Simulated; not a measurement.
# C2H6SeSi: single point from an input written key by key

A script is to give a single point from an input written key by key; the system is C2H6SeSi.

Computed with the Python package of the program. Level of theory: r2SCAN/def2-SVP.

## 1. The system

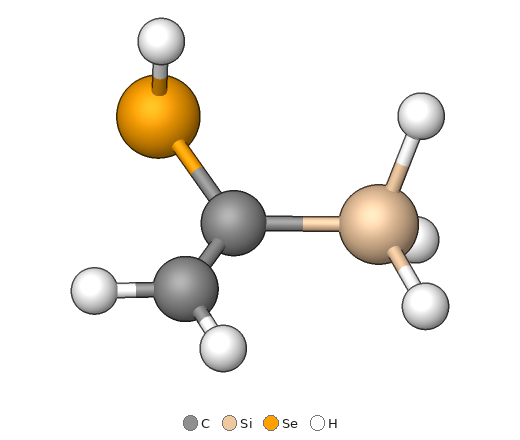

The starting structure, viewed from a chosen angle; carbon grey, silicon light orange, selenium orange, hydrogen white.

No structure file is read: the coordinates are typed or built in the script.

## 2. Script

The input, run_deck.py:

```python
'''C2H6SeSi through the session interface.'''

import dft as az
import numpy as np
import pandas as pd


def main() -> None:
    deck = {
        'crystal': {
            'periodic': [False, False, False],
            'atoms': [
                {'symbol': 'C', 'position_ang': [-1.1435, 0.9261, -0.1406]},
                {'symbol': 'C', 'position_ang': [-0.2336, 0.081, -0.4139]},
                {'symbol': 'Si', 'position_ang': [0.4755, -0.9385, 0.9221]},
                {'symbol': 'Se', 'position_ang': [0.4856, -0.133, -2.2129]},
                {'symbol': 'H', 'position_ang': [-1.563, 1.1053, 0.8397]},
                {'symbol': 'H', 'position_ang': [-1.6182, 1.5842, -0.9532]},
                {'symbol': 'H', 'position_ang': [1.978, -0.6674, 1.0193]},
                {'symbol': 'H', 'position_ang': [0.3331, -2.3467, 0.6306]},
                {'symbol': 'H', 'position_ang': [-0.1176, -0.5947, 2.2661]},
                {'symbol': 'H', 'position_ang': [1.4867, 0.9325, -1.9543]},
            ],
        },
        'basis': {'gaussian': {'orbitals': 'def2-SVP'}},
        'hamiltonian': {'xc': 'r2scan'},
        'output': {'forces': True},
    }
    session = az.Session.from_dict(deck)
    rep = session.plan(threads=1).execute().report

    for key in ('converged', 'free_energy_ev', 'reference_energy_ev', 'n_frozen', 'n_occupied', 'n_virtual'):
        print(f'{key:22s} {rep[key]}')
    symbols = ['C', 'C', 'Si', 'Se', 'H', 'H', 'H', 'H', 'H', 'H']
    state = rep['mean_field']['state']
    print(f'mean field: {state["energy"]["hartree"]:.7f} Ha, <S^2> = {abs(state["spin_squared"]):.4f}, stability: {state.get("stability", {}).get("kind")}')

    forces = np.array(rep['forces_ev_ang'])
    print('largest force', round(float(np.linalg.norm(forces, axis=1).max()), 4), 'eV/A, rms', round(float(np.sqrt((forces ** 2).mean())), 4))
    charges = rep['charge_distribution']
    table = pd.DataFrame({'atom': symbols, 'mulliken': charges['mulliken_charges_e'], 'lowdin': charges['lowdin_charges_e']})
    print(table.round(3).to_string())
    print('dipole (e A):', np.round(charges['dipole_moment_e_ang'], 4) + 0.0)


if __name__ == '__main__':
    main()
```

## 3. The input behind the calls

The package turns the script's settings into the engine's input:

```yaml
crystal:
  periodic: [false, false, false]
  atoms:
    - { symbol: C, position_ang: [-1.1435, 0.9261, -0.1406] }
    - { symbol: C, position_ang: [-0.2336, 0.081, -0.4139] }
    - { symbol: Si, position_ang: [0.4755, -0.9385, 0.9221] }
    - { symbol: Se, position_ang: [0.4856, -0.133, -2.2129] }
    - { symbol: H, position_ang: [-1.563, 1.1053, 0.8397] }
    - { symbol: H, position_ang: [-1.6182, 1.5842, -0.9532] }
    - { symbol: H, position_ang: [1.978, -0.6674, 1.0193] }
    - { symbol: H, position_ang: [0.3331, -2.3467, 0.6306] }
    - { symbol: H, position_ang: [-0.1176, -0.5947, 2.2661] }
    - { symbol: H, position_ang: [1.4867, 0.9325, -1.9543] }
basis:
  gaussian:
    orbitals: def2-SVP
hamiltonian:
  xc: r2scan
output:
  forces: true
```

## 4. Launch

The run is started by

```sh
$ python run_deck.py
```

Standard output:

```text
converged              True
free_energy_ev         -75383.39940185487
reference_energy_ev    -75383.39940185487
n_frozen               0
n_occupied             [33, 33]
n_virtual              [75, 75]
mean field: -2770.2888313 Ha, <S^2> = 0.0000, stability: minimum
largest force 6.1483 eV/A, rms 1.4216
  atom  mulliken  lowdin
0    C    -0.009  -0.003
1    C    -0.396  -0.328
2   Si     0.447   0.326
3   Se    -0.008   0.212
4    H     0.061   0.011
5    H     0.067   0.022
6    H    -0.077  -0.079
7    H    -0.071  -0.078
8    H    -0.091  -0.080
9    H     0.076  -0.004
dipole (e A): [-0.1122  0.2301  0.0996]
```

Wall time 7.3 s (1 thread of Arm Neoverse V1, shared host); peak memory 0.26 GiB.

## 5. Size and end state of the run

The report of the run holds:

```tsv
item	value
SCF cycles in all	17
orbitals	108
total energy (eV)	-75383.39940
```

## 6. What came out

```
     quantity           value
 total energy  -75383.3994 eV
largest force      6.148 eV/Å
dipole moment          1.32 D
```

**Reading.** Forces reach 6.15 eV/Å, so the atoms aren't at rest. Reading the output:
- The geometry is a force-field or estimated start, not a minimum of this method, and the basis set is short of its limit.
- The Löwdin charges here are taken after orthogonalising the functions within each atom; they differ from plain Löwdin charges, and their signs can be unphysical.
